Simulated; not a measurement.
# The 1T-PtSe2 monolayer under a gate

Wanted: Fermi level and gate voltage of the 1T-PtSe2 monolayer as it is charged.

Main program and level: unnamed code; plane-wave DFT, PBE-D3(BJ), built-in PAW.

### Step 1. The starting structure

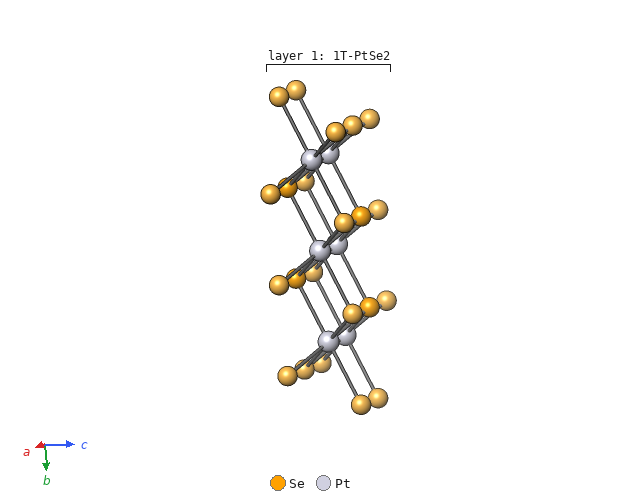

Start, viewed from the side, with the c axis across the page; selenium orange, platinum light grey. 1×2×1 cells are drawn. Some periodic images of atoms are drawn too.

The cell holds 3 atoms: 2 Se and 1 Pt. Its edges and angles: a = 3.750 Å, b = 3.750 Å, c = 35.568 Å, α = 90.0°, β = 90.0°, γ = 120.0°. Vacuum lies along c.

### Step 2. Relaxing the slab

The starting cell is a guess, so the in-plane lattice and the atoms are relaxed first, with the slab cut off from its images along the normal.

File input.yaml:

```yaml
crystal:
  lattice:
    - [3.75, 0.0, 0.0]
    - [-1.875, 3.2475952642, 0.0]
    - [0.0, 0.0, 35.5677177975]
  atoms:
    - { symbol: Se, position: [0.6666666667, 0.3333333333, 0.4681211231] }
    - { symbol: Pt, position: [0.0, 0.0, 0.5] }
    - { symbol: Se, position: [0.3333333333, 0.6666666667, 0.5318788769] }
  periodic: [true, true, false]
kpoints:
  mp_grid: { grid: [12, 12, 1] }
hamiltonian:
  xc: pbe
  dispersion: d3bj
scf:
  occupations: { method: fermi_dirac, width: 0.05 }
  convergence: { dr2_threshold: 1.0e-09 }
relax:
  f_tol: 0.004
  max_steps: 90
  cell: {}
output:
  write_potential: true
  write_density: true
  volumetric_format: npy
```

Launch:

```console
dft run input.yaml --threads 4 --pin off --max-ram 16384MiB --backend cpu --events-out ev --progress --plain --runs-dir out
```

Numbers of over 12 decimals in the logs are rounded to 6 here.

Log:

```text
Warning: relax.cell: scf.convergence.dr2_threshold = 1e-9 eV is looser than the 1.99339654321e-10 eV advised for a relaxation that steers and ends on the stress (1e-10 eV for each atom of the cell: 3, times the square of relax.cell.stress_2d_tol = 0.05 N/m over 12.3 Å (the atoms' height at the walk's start and 5 Å past either face), 4.076e-2 GPa, over a crystal's default 0.05). What an SCF threshold leaves in a stress goes as its square root, and in the free energy as the threshold itself, and one threshold admits the most on a small cell: [figures from the program's tests cut] Set scf.convergence.dr2_threshold to 1.99339654321e-10 eV or tighter. [rest of the remark cut]
Engine: dft, x86_64-unknown-linux-gnu
Pseudopotentials: kind: paw
Pseudopotential: Se, paw, valence charge 16, recommended cutoff 420 eV (normal), Se.paw
Pseudopotential: Pt, paw, valence charge 18, recommended cutoff 420 eV (normal), Pt.paw
Functional definition: PBE
  parameter kappa = 0.804
  parameter beta = 0.066725
  exchange = pbe_x(kappa = kappa, mu = beta*pi^2/3)
  correlation = pbe_c(beta = beta)
Crystal: 3 atoms, lattice volume = 433.161 Å³
Basis set: ecut = 420 eV, 8519 PW (Γ), exchange–correlation on 54×54×480 points (8 copies of the dense FFT grid, shifted against one another)
Bands: 30, of which v1, the nominal top of the filled ones, is band 25 counted from 1 (24 counted from 0)
Symmetry: 12 space group operations
Space group: P-3m1 (ITA 164), of the structure as read, at distance tolerance 7.6e-5 Å
k-points: 19 of 144
Non-local potential: Se, projectors of the file, l = 0: 2, l = 1: 2, l = 2: 3, l = 3: 1
Non-local potential: Pt, projectors of the file, l = 0: 3, l = 1: 2, l = 2: 2, l = 3: 1
PAW form: soft (Blöchl's): semilocal exchange-correlation on the pseudo side does not see the compensation charge
PAW one-centre angular grid: Se, 590 points (default); XC on 64 Gauss nodes
PAW one-centre angular grid: Pt, 590 points (default); XC on 64 Gauss nodes
Initial density: superposition of atomic densities (neutral atoms: chi_scale 0, normalization atom), corrected by the library's trained network
Initial wavefunctions: pseudopotential atomic-orbital guess
Functional: x = pbe(κ = 0.804, μ = 0.219515), c = pbe(β = 0.066725)
SCF iter   1: F=—  HF=-23462.901115 eV  |F-HF|=—  |Δ(HF+E_count)|=         —  Δρ=1.40e-3  dr2=9.14e-3  ethr=1.77e-3  ⟨swp⟩=13.9  Hψ=3775  notcnv=0
preconditioner: auto → Resta (q_TF=auto, 1.904 Å⁻¹)  ε∞=1.7  [insulator: Δε(μ)=1.153 eV  Ē_g=9.910 eV  σ=0.050 eV  W_gap=1.00  n_scr=20 (ndim 8)  ℏωp=8.4 eV  f_vac=0.830  D(μ)=0.00/eV (n_scr^D=0)  ε∞_Penn≈1.7  vacuum switching on, ρ_ref=7.1e-3 e/Å³]
SCF iter   2: F=—  HF=-23462.892901 eV  |F-HF|=—  |Δ(HF+E_count)|=   8.21e-3  Δρ=5.61e-4  dr2=9.16e-4  ethr=1.83e-5  ⟨swp⟩=4.1  Hψ=1653  notcnv=0  defer=6
SCF iter   3: F=—  HF=-23462.893002 eV  |F-HF|=—  |Δ(HF+E_count)|=   1.01e-4  Δρ=1.41e-4  dr2=4.59e-5  ethr=1.83e-6  ⟨swp⟩=3.0  Hψ=990  notcnv=0  defer=6
SCF iter   4: F=—  HF=-23462.893061 eV  |F-HF|=—  |Δ(HF+E_count)|=   5.84e-5  Δρ=4.15e-5  dr2=8.54e-6  ethr=9.17e-8  ⟨swp⟩=3.0  Hψ=1279  notcnv=0  defer=6
SCF iter   5: F=—  HF=-23462.893059 eV  |F-HF|=—  |Δ(HF+E_count)|=   1.69e-6  Δρ=2.66e-5  dr2=4.55e-6  ethr=1.71e-8  ⟨swp⟩=4.1  Hψ=1411  notcnv=0  defer=6
SCF iter   6: F=—  HF=-23462.893116 eV  |F-HF|=—  |Δ(HF+E_count)|=   5.72e-5  Δρ=1.15e-5  dr2=7.81e-7  ethr=9.10e-9  ⟨swp⟩=2.1  Hψ=680  notcnv=0  defer=6
SCF iter   7: F=—  HF=-23462.893116 eV  |F-HF|=—  |Δ(HF+E_count)|=   6.53e-8  Δρ=2.86e-6  dr2=5.20e-8  ethr=1.56e-9  ⟨swp⟩=3.0  Hψ=891  notcnv=0  defer=6
SCF iter   8: F=—  HF=-23462.893116 eV  |F-HF|=—  |Δ(HF+E_count)|=   5.28e-9  Δρ=4.76e-7  dr2=1.45e-9  ethr=1.04e-10  ⟨swp⟩=2.8  Hψ=967  notcnv=0  defer=6
SCF iter   9: F=-23462.893116 eV  HF=-23462.893116 eV  |F-HF|=2.69e-10  |Δ(HF+E_count)|=  6.73e-10  Δρ=8.46e-8  dr2=3.76e-11  ethr=2.00e-12  ⟨swp⟩=12.5  Hψ=4283  notcnv=0
SCF 1 converged in 9 iterations: F = -23462.893116 eV  dr2 = 3.76e-11
  greatest PAW one-centre occupation: 1.000 electrons in one spin orbital (limit 2), on the Pt atom at site 1 (counted from 0), in its partial waves of l = 0
relax step   1: F+E_penalty+E_count = -23462.89311617 eV  Δ(F+E_penalty+E_count) = +0.000e0 eV  max|allowed force component| = 2.134e0 eV/Å  Δτ_max = 0.0000 Å  P = +5.448 N/m  Ω = 433.161 Å³  fix = [c, alpha, beta]  reactions: c +0.000 N/m  (9 SCF iters, accepted)
Crystal: 3 atoms, lattice volume = 434.381 Å³
Initial density: handed on by an earlier stage of this run
Initial wavefunctions: those handed on with the density
iter 1 solved again at ethr=1.21e-4 eV; its pass at ethr=3.10e-3 eV (dr2=6.06e-2 eV) is discarded
SCF iter   1: F=—  HF=-23463.233073 eV  |F-HF|=—  |Δ(HF+E_count)|=         —  Δρ=5.00e-3  dr2=6.14e-2  ethr=1.21e-4  ⟨swp⟩=2.8  Hψ=3756  notcnv=0
preconditioner: auto → Resta (q_TF=auto, 1.903 Å⁻¹)  ε∞=1.8  [insulator: Δε(μ)=1.348 eV  Ē_g=9.231 eV  σ=0.050 eV  W_gap=1.00  n_scr=20 (ndim 8)  ℏωp=8.4 eV  f_vac=0.819  D(μ)=0.00/eV (n_scr^D=0)  ε∞_Penn≈1.8  vacuum switching on, ρ_ref=6.2e-3 e/Å³]
SCF iter   2: F=—  HF=-23463.225697 eV  |F-HF|=—  |Δ(HF+E_count)|=   7.38e-3  Δρ=2.76e-3  dr2=2.36e-2  ethr=1.21e-4  ⟨swp⟩=3.9  Hψ=1255  notcnv=0
SCF iter   3: F=—  HF=-23463.227291 eV  |F-HF|=—  |Δ(HF+E_count)|=   1.59e-3  Δρ=1.81e-3  dr2=2.20e-2  ethr=4.72e-5  ⟨swp⟩=2.9  Hψ=987  notcnv=0
SCF iter   4: F=—  HF=-23463.224115 eV  |F-HF|=—  |Δ(HF+E_count)|=   3.18e-3  Δρ=3.60e-4  dr2=4.07e-4  ethr=4.39e-5  ⟨swp⟩=2.9  Hψ=999  notcnv=0  defer=3
SCF iter   5: F=—  HF=-23463.224145 eV  |F-HF|=—  |Δ(HF+E_count)|=   3.08e-5  Δρ=8.48e-5  dr2=2.54e-5  ethr=8.15e-7  ⟨swp⟩=3.4  Hψ=1048  notcnv=0  defer=3
SCF iter   6: F=—  HF=-23463.224108 eV  |F-HF|=—  |Δ(HF+E_count)|=   3.71e-5  Δρ=1.83e-5  dr2=2.58e-6  ethr=5.08e-8  ⟨swp⟩=3.3  Hψ=1129  notcnv=0  defer=3
SCF iter   7: F=—  HF=-23463.224169 eV  |F-HF|=—  |Δ(HF+E_count)|=   6.05e-5  Δρ=6.61e-6  dr2=2.43e-7  ethr=5.16e-9  ⟨swp⟩=3.8  Hψ=1261  notcnv=0  defer=3
SCF iter   8: F=—  HF=-23463.224169 eV  |F-HF|=—  |Δ(HF+E_count)|=   1.55e-7  Δρ=1.90e-6  dr2=2.30e-8  ethr=4.85e-10  ⟨swp⟩=2.9  Hψ=908  notcnv=0  defer=3
SCF iter   9: F=-23463.224169 eV  HF=-23463.224169 eV  |F-HF|=8.48e-10  |Δ(HF+E_count)|=   6.54e-9  Δρ=3.56e-7  dr2=7.97e-10  ethr=2.00e-12  ⟨swp⟩=11.1  Hψ=4754  notcnv=0
SCF 2 converged in 9 iterations: F = -23463.224169 eV  dr2 = 7.97e-10
relax step   2: F+E_penalty+E_count = -23463.22416889 eV  Δ(F+E_penalty+E_count) = -3.311e-1 eV  max|allowed force component| = 3.425e-1 eV/Å  Δτ_max = 0.1948 Å  P = -2.085 N/m  Ω = 434.381 Å³  energy of the carried Pulay correction = -3.882e-5 eV  fix = [c, alpha, beta]  reactions: c -0.000 N/m  (9 SCF iters, accepted)
Crystal: 3 atoms, lattice volume = 434.011 Å³
iter 1 solved again at ethr=2.53e-6 eV; its pass at ethr=3.10e-3 eV (dr2=1.26e-3 eV) is discarded
SCF iter   1: F=—  HF=-23463.235597 eV  |F-HF|=—  |Δ(HF+E_count)|=         —  Δρ=6.69e-4  dr2=1.17e-3  ethr=2.53e-6  ⟨swp⟩=3.1  Hψ=2970  notcnv=0
preconditioner: auto → Resta (q_TF=auto, 1.903 Å⁻¹)  ε∞=1.8  [insulator: Δε(μ)=1.414 eV  Ē_g=9.285 eV  σ=0.050 eV  W_gap=1.00  n_scr=20 (ndim 8)  ℏωp=8.4 eV  f_vac=0.822  D(μ)=0.00/eV (n_scr^D=0)  ε∞_Penn≈1.8  vacuum switching on, ρ_ref=6.3e-3 e/Å³]
SCF iter   2: F=—  HF=-23463.235455 eV  |F-HF|=—  |Δ(HF+E_count)|=   1.42e-4  Δρ=3.71e-4  dr2=4.72e-4  ethr=2.35e-6  ⟨swp⟩=3.4  Hψ=1064  notcnv=0
SCF iter   3: F=—  HF=-23463.235466 eV  |F-HF|=—  |Δ(HF+E_count)|=   1.10e-5  Δρ=2.45e-4  dr2=3.68e-4  ethr=9.44e-7  ⟨swp⟩=2.8  Hψ=878  notcnv=0
SCF iter   4: F=—  HF=-23463.235408 eV  |F-HF|=—  |Δ(HF+E_count)|=   5.77e-5  Δρ=4.68e-5  dr2=7.35e-6  ethr=7.36e-7  ⟨swp⟩=2.8  Hψ=842  notcnv=0
SCF iter   5: F=—  HF=-23463.235399 eV  |F-HF|=—  |Δ(HF+E_count)|=   8.65e-6  Δρ=1.27e-5  dr2=7.18e-7  ethr=1.47e-8  ⟨swp⟩=3.6  Hψ=1119  notcnv=0
SCF iter   6: F=—  HF=-23463.235461 eV  |F-HF|=—  |Δ(HF+E_count)|=   6.20e-5  Δρ=3.05e-6  dr2=7.90e-8  ethr=1.44e-9  ⟨swp⟩=3.2  Hψ=1024  notcnv=0
SCF iter   7: F=—  HF=-23463.235461 eV  |F-HF|=—  |Δ(HF+E_count)|=   2.26e-8  Δρ=1.38e-6  dr2=1.63e-8  ethr=1.58e-10  ⟨swp⟩=3.6  Hψ=1179  notcnv=0
SCF iter   8: F=-23463.235461 eV  HF=-23463.235461 eV  |F-HF|=1.00e-9  |Δ(HF+E_count)|=   5.57e-9  Δρ=2.63e-7  dr2=3.71e-10  ethr=2.00e-12  ⟨swp⟩=10.4  Hψ=4428  notcnv=0
SCF 3 converged in 8 iterations: F = -23463.235461 eV  dr2 = 3.71e-10
relax step   3: F+E_penalty+E_count = -23463.23546122 eV  Δ(F+E_penalty+E_count) = -1.129e-2 eV  max|allowed force component| = 4.246e-2 eV/Å  Δτ_max = 0.0263 Å  P = -1.254 N/m  Ω = 434.011 Å³  energy of the carried Pulay correction = -2.709e-5 eV  fix = [c, alpha, beta]  reactions: c -0.000 N/m  (8 SCF iters, accepted)
[...]
relax step   4: F+E_penalty+E_count = -23463.24517750 eV  Δ(F+E_penalty+E_count) = -9.716e-3 eV  max|allowed force component| = 1.199e-2 eV/Å  Δτ_max = 0.0114 Å  P = -0.403 N/m  Ω = 427.272 Å³  energy of the carried Pulay correction = +1.890e-4 eV  fix = [c, alpha, beta]  reactions: c -0.000 N/m  (8 SCF iters, accepted)
[...]
relax step   5: F+E_penalty+E_count = -23463.24687179 eV  Δ(F+E_penalty+E_count) = -1.694e-3 eV  max|allowed force component| = 1.472e-3 eV/Å  Δτ_max = 0.0109 Å  P = +0.013 N/m  Ω = 423.164 Å³  energy of the carried Pulay correction = +3.224e-4 eV  fix = [c, alpha, beta]  reactions: c +0.000 N/m  (7 SCF iters, accepted)
Basis set: ecut = 420 eV, 8303 PW (Γ), exchange–correlation on 50×50×480 points (8 copies of the dense FFT grid, shifted against one another)
Initial wavefunctions: pseudopotential atomic-orbital guess (no wavefunctions were taken with the density)
iter 1 solved again at ethr=5.27e-7 eV; its pass at ethr=3.10e-3 eV (dr2=2.64e-4 eV) is discarded
SCF iter   1: F=—  HF=-23463.246554 eV  |F-HF|=—  |Δ(HF+E_count)|=         —  Δρ=1.66e-5  dr2=1.89e-7  ethr=5.27e-7  ⟨swp⟩=6.1  Hψ=5794  notcnv=0
eigensolver tolerance schedule: the retry pair's looser diagonalisation over-reported the residual by 1392.40 of it (diagonalisation noise at 0.31 of the residual, at the tolerance the schedule requests for it); recorded, not acted on — ethr = c·dr2/N_el stays at c = 1.0e-1
preconditioner: auto → Resta (q_TF=auto, 1.911 Å⁻¹)  ε∞=1.8  [insulator: Δε(μ)=1.379 eV  Ē_g=9.367 eV  σ=0.050 eV  W_gap=1.00  n_scr=20 (ndim 8)  ℏωp=8.5 eV  f_vac=0.820  D(μ)=0.00/eV (n_scr^D=0)  ε∞_Penn≈1.8  vacuum switching on, ρ_ref=6.4e-3 e/Å³]
SCF iter   2: F=—  HF=-23463.246571 eV  |F-HF|=—  |Δ(HF+E_count)|=   1.68e-5  Δρ=8.21e-6  dr2=5.19e-8  ethr=3.78e-10  ⟨swp⟩=4.8  Hψ=1710  notcnv=0
SCF iter   3: F=—  HF=-23463.246571 eV  |F-HF|=—  |Δ(HF+E_count)|=   3.84e-8  Δρ=3.36e-6  dr2=6.92e-8  ethr=1.04e-10  ⟨swp⟩=3.0  Hψ=1247  notcnv=0
SCF iter   4: F=—  HF=-23463.246571 eV  |F-HF|=—  |Δ(HF+E_count)|=   1.09e-8  Δρ=1.03e-6  dr2=1.14e-9  ethr=1.04e-10  ⟨swp⟩=3.3  Hψ=962  notcnv=0
SCF iter   5: F=-23463.246571 eV  HF=-23463.246571 eV  |F-HF|=4.15e-10  |Δ(HF+E_count)|=   1.45e-9  Δρ=2.50e-7  dr2=7.83e-11  ethr=2.00e-12  ⟨swp⟩=17.1  Hψ=4579  notcnv=0
SCF 6 converged in 5 iterations: F = -23463.246571 eV  dr2 = 7.83e-11
relax step   6: F+E_penalty+E_count = -23463.24657074 eV  Δ(F+E_penalty+E_count) = +3.011e-4 eV  max|allowed force component| = 1.563e-3 eV/Å  Δτ_max = 0.0000 Å  P = +0.012 N/m  Ω = 423.164 Å³  fix = [c, alpha, beta]  reactions: c +0.000 N/m  stress off target by 1.22e-2 N/m on what of the cell is left free  SCF on the basis re-selected at this cell (its energy is not comparable with the rows above)  (5 SCF iters)
basis re-selected at this cell: Δ(F+E_penalty+E_count) = +3.011e-4 eV, ΔP = -0.001 N/m vs the last step (what re-selecting the basis moved, of the pressure what is left beyond the Pulay correction that the steps carried, after the strain that the cell walked since its last selection, with what the two solves' SCF thresholds leave and, on support functions, any second-order correction that the steps lacked; it is no measure of the basis error at this ecutwfc). The dense FFT grid was sized anew with the basis: this SCF ran on 25×25×240 points, the steps before it on 27×27×240, so part of this shift can come from that change (see relax.cell in the input reference). [rest of the remark cut]
SCF converged after 5 iterations
Free energy (F): -23463.246571 eV
Harris-Foulkes:  -23463.246571 eV  (|F-HF|=4.15e-10)
Internal energy: -23463.246570 eV  (E = F + TS)
E sigma→0 (E₀):  -23463.246571 eV
Entropy (-TS):   -0.000000 eV (-0.000 meV/atom)
Fermi energy:    -4.941990 eV
--- Per-component energies (eV) ---
  E_band       = -1846.878345
  E_kinetic    = 873.346220
  E_local      = -150353.707167  (includes V_loc(G=0)·N_el)
  E_nonlocal   = -990.959601
  E_hartree    = 74488.021647
  E_xc         = -469.810391
  E_vxc        = -498.652863  (∫ρ·V_xc dr)
  E_paw        = -13277.691169  (= ΣΔE_a)
  E_vpaw       = 147.052073  (= ΣTr[D̂ρ^β])
  E_aug_tail   = -0.000983  (compensation charges beyond the density's cutoff)
  E_ewald      = 66268.450741
  E_disp       = -0.895868  (pairwise vdW)
  E_smearing   = -0.000000  (= −TS)
  E_closure    = -0.000000  (closes the sum)
  Σ components = -23463.246571   (vs F -23463.246571, Δ=0.00e0)
--- Forces (eV/Å), atoms counted from 1 ---
  atom   1  Se     0.00000000     0.00000000    -0.00156325
  atom   2  Pt    -0.00000000    -0.00000000     0.00000000
  atom   3  Se    -0.00000000     0.00000000     0.00156325
  max |Σ_I F_I| component: 4.63e-18 eV/Å
--- 2D stress c σ (N/m, compression-positive) ---
        0.012201       0.000000       0.000000
        0.000000       0.012201       0.000000
        0.000000       0.000000       0.000000
  P = ½ c Tr σ = 0.0122 N/m
--- Band table (eV; the first three rows and the last of 19) ---
  k-point 0: bands = [... 21 lower, -6.9569, -6.3278, -5.6532, -5.6532, -2.6882, -2.6882, -1.1462, -0.4468, ... 1 higher]
  k-point 1: bands = [... 21 lower, -7.1963, -6.1966, -5.7138, -5.6491, -3.1882, -2.8023, -0.8886, -0.3252, ... 1 higher]
  k-point 2: bands = [... 21 lower, -7.6440, -5.9421, -5.8567, -5.7196, -4.0181, -3.0090, -0.3471, -0.0400, ... 1 higher]
  k-point 18: bands = [... 21 lower, -8.1864, -7.9631, -6.6346, -6.6346, -3.8765, -3.8765, 0.3941, 2.4579, ... 1 higher]
  the weakly bound empty levels are not read free of the cell's end (no_gap_told)
--- Relaxed structure (5 steps of the walk, 5 accepted, 1 SCFs on fresh bases) ---
  F+E_penalty+E_count = -23463.24657074 eV   max|allowed force component| = 1.563e-3 eV/Å   (the final SCF, on the basis selected at the relaxed cell)
  cell:  # Å, volume = 423.1638 Å³
    - [3.706474, 0.0, 0]
    - [-1.853237, 3.209901, 0]
    - [0, 0, 35.5677177975]
  atoms:
    - { symbol: Se, position: [0.666667, 0.333333, 0.462755] }
    - { symbol: Pt, position: [0, 0, 0.500000] }
    - { symbol: Se, position: [0.333333, 0.666667, 0.537245] }
```

Wall time 21 s (4 threads of Intel Xeon Platinum 8488C (Sapphire Rapids), shared host); peak memory 0.92 GiB.

The steps of the relaxation:

```csv
step,energy less that of the first step (eV),largest force component (eV/Å),volume (Å³)
1,0.0000,2.1337,433.16
2,-0.3311,0.3425,434.38
3,-0.3423,0.0425,434.01
4,-0.3521,0.0120,427.27
5,-0.3538,0.0015,423.16
6*,-0.3535,0.0016,423.16
```

Relaxation steps marked * repeat the geometry before them on a plane-wave basis chosen anew for their cell, so energy and pressure can jump there.

The run keeps the 12 symmetry operations that it works with, so distortions that break them were not tested.

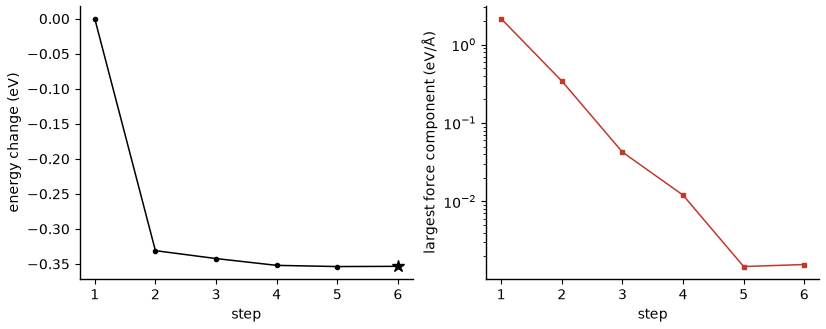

Energy and largest force along the relaxation. Stars mark steps on a basis chosen anew.

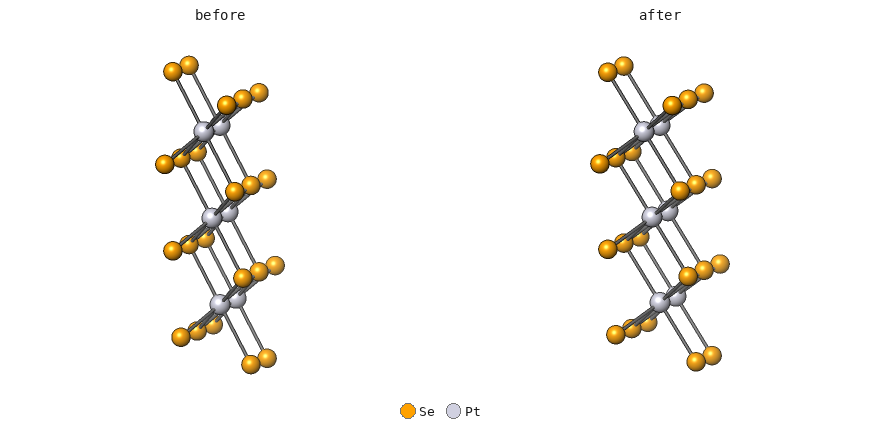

The structure before and after the relaxation, drawn at the same scale.

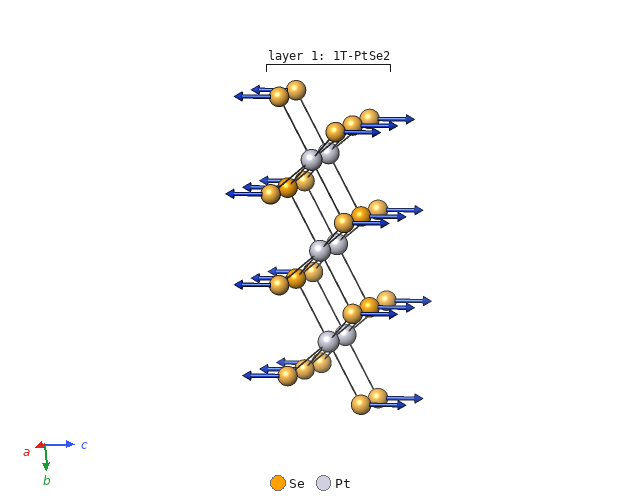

Displacements in the relaxation, exaggerated, measured against the changing cell; the longest in the cell stands for 0.19 Å. 1×2×1 cells are drawn. Some periodic images of atoms are drawn too.

```csv
cell as run,before,after,change
a (Å),3.750,3.706,-1.2 %
b (Å),3.750,3.706,-1.2 %
```

The atoms that moved most (Å, along periodic axes as changes of fractional coordinates times the final cell, across vacuum about the mean position):

```csv
atom,dx,dy,dz,length
Se3,0.000,0.000,0.191,0.191
Se1,0.000,0.000,-0.191,0.191
```

The relaxed structure:

```xyz
3
Lattice="3.7065 0.0000 0.0000 -1.8532 3.2099 0.0000 0.0000 0.0000 35.5677" Properties=species:S:1:pos:R:3
Se    1.8532    1.0700   16.4591
Pt    0.0000    0.0000   17.7839
Se    0.0000    2.1399   19.1086
```

The lattice constant a goes from 3.750 to 3.706 Å.

[end of part 1 of 4]

[Logs are printed without paths, hosts, clocks, repeated set-up lines and the standing remarks that a program may print on its own settings, such as how far it seeks lower states.]

[Hosts, paths, dates, database ids (printed as entryN), source tags and the programs' standing remarks are cut or masked in the printed files.]

[Maps of the electrostatic potential energy from the program leave out the sawtooth potential of an applied field or a dipole correction, so their vacuum need not be flat; planar profiles and work functions include it.]
